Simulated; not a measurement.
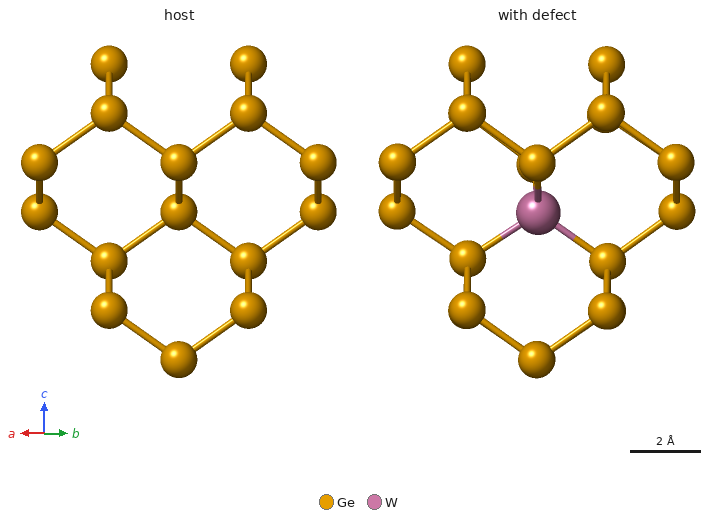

Left: perfect Ge. Right: the same region with one point defect, after relaxing the atoms in a supercell of 64 sites. A ball-and-stick model of the atoms within 5.4 Å of one point, in a slice 5.0 Å thick across the line of sight, seen along [110].

Computed with DFT, PBEsol, PAW, plane waves. Set-up: plane-wave cutoff 420 eV; k-point mesh 1 × 1 × 1; mesh shifted by (0.25, 0.25, 0.25); collinear spin. Fermi-Dirac smearing of 0.01 eV. A uniform background neutralises the charged cell. The axes drawn are those of the host's conventional cell.

### What kind of defect was made?

A germanium atom is replaced by tungsten.

The charge state of the cell is −1.

### What does the relaxation do around it?

In the host the Ge atom has 4 Ge at 2.46 Å; the W atom ends with 4 Ge at 2.43 to 2.45 Å. Of the host's atoms, a germanium atom moves furthest from its site, by 0.09 Å. The W atom itself moves 0.05 Å from where it was put. The cell's net moment is 1.01 μB.

Limits of the set-up: the cell is charged, on a uniform background, and energies carry no finite-size correction.

Timing: the PBEsol relaxation behind this (64 atoms in its input) took 19 s of wall time on one NVIDIA GB300 GPU, with 8 threads of Arm Neoverse V2. The command was `dft run in.yaml --threads 8 --pin off --max-ram 118750MiB --runs-dir r --events-out ev --progress --plain --backend cuda --devices 0,`. The machine was shared with other jobs. The program was a development build.
